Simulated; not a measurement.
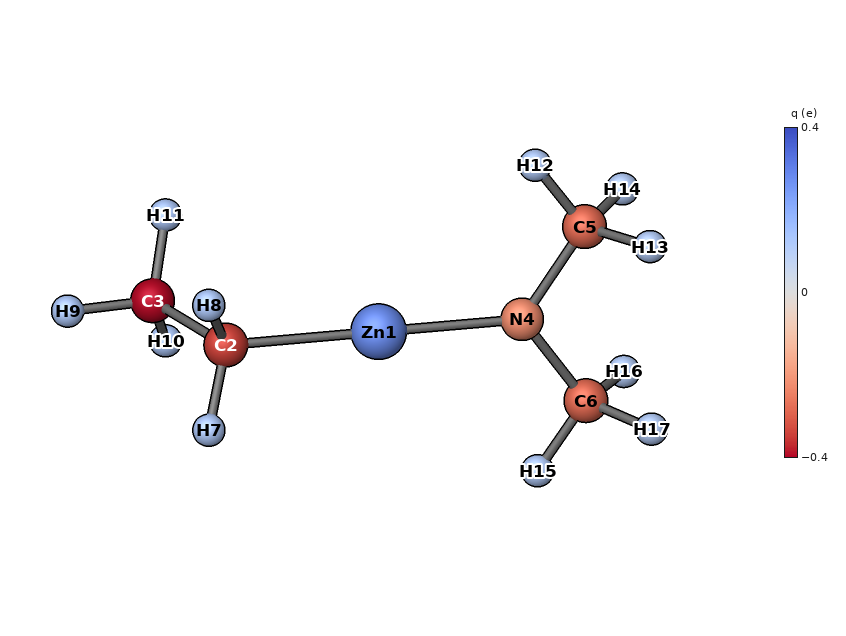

Atoms are coloured by their Mulliken charges. The geometry was computed by an optimisation with PBE0-D4/def2-TZVP. Level of theory: RKS PBE0-D4/def2-TZVP.

### Which atom carries the highest charge (most positive or least negative)?

Zn1 (0.27 e).

### And the lowest?

C3 (−0.39 e).

Give the Mulliken charges atom by atom.

```tsv
atom	value (e)
Zn1	0.27
C2	−0.34
C3	−0.39
N4	−0.22
C5	−0.28
C6	−0.28
H7	0.12
H8	0.12
H9	0.12
H10	0.12
H11	0.12
H12	0.11
H13	0.11
H14	0.11
H15	0.11
H16	0.11
H17	0.11
```

Mulliken values depend strongly on the basis set and can even reverse the polarity of a bond.

Cost: the PBE0-D4/def2-TZVP vibrational analysis behind this (17 atoms in its input) took 58 s of wall time on one NVIDIA H100 GPU, with 11 threads of AMD EPYC 7R13. The host was shared with other jobs. The program was a development build.
